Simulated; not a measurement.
**Single-point calculation, with input and output: CH$_{3}$**

- system: CH$_{3}$, multiplicity 2
- method: r2SCAN/def2-TZVPP, UKS

The geometry was optimised with wB97X-V/def2-SVP.

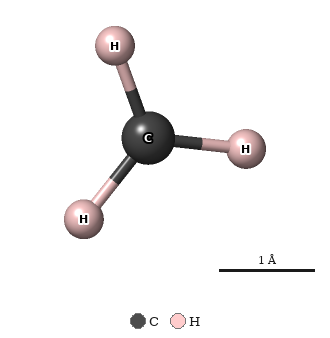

**Figure 1.** The structure as given in the input (ball-and-stick view, seen at a tilt). Bond lengths as drawn: C–H 1.09 Å.

Input file
```yaml
crystal:
  periodic: [false, false, false]
  atoms:
    - {symbol: C, position_ang: [-0.405300, 0.587743, -0.377934]}
    - {symbol: H, position_ang: [-1.082280, 0.552079, 0.478199]}
    - {symbol: H, position_ang: [0.589602, 1.024735, -0.269502]}
    - {symbol: H, position_ang: [-0.723223, 0.186542, -1.342563]}
basis:
  gaussian: {orbitals: def2-TZVPP}
magnetization: {spin_polarized: true, initial_magnetization: 1}
hamiltonian: {xc: r2scan}
```

Launched with:
```bash
dft run input.yaml --threads 1 --pin off --max-ram 3480MiB --events-out events.jsonl --progress --plain --runs-dir runs
```

What the program printed
```
Functional definition: r2SCAN
  name "r2SCAN"
  parameter k0 = 0.174
  parameter k1 = 0.065
  parameter a1 = 4.9479
  exchange = r2scan_x(k0 = k0, k1 = k1, a1 = a1)
  correlation = r2scan_c
357 factors; their error is unknown
mean field evaluation 1: about -1080.4981 eV, gradient 2.6e1 eV
mean field evaluation 2: about -1079.7832 eV, gradient 2.7e1 eV
mean field evaluation 4: about -1083.8023 eV, gradient 1.4e-1 eV
mean field evaluation 8: about -1083.7932 eV, gradient 2.4e-2 eV
mean field -1083.79316314 eV, -39.8286641241 hartree, gradient 5.2e-5 eV, S^2 0.756710; 0 other end points of the search recorded, 0 dependent functions left out
reference -1083.79317229 eV, -39.8286644602 hartree; 5, 4 occupied and 68, 69 virtual orbitals, 357 factors
Total energy: -1083.79317229 eV, -39.8286644602 hartree
```

Key numbers

| quantity | value |
| --- | --- |
| outcome | converged |
| total energy | −39.828664 hartree |
| basis functions | 73 |
| ⟨S²⟩ | 0.757 |
| SCF solution under orbital rotations | stable |
| hardware | 1 thread of Arm Neoverse V1, 24 GiB of memory available, shared host |
| wall time | 1.6 s |
| peak memory | 0.1 GiB |
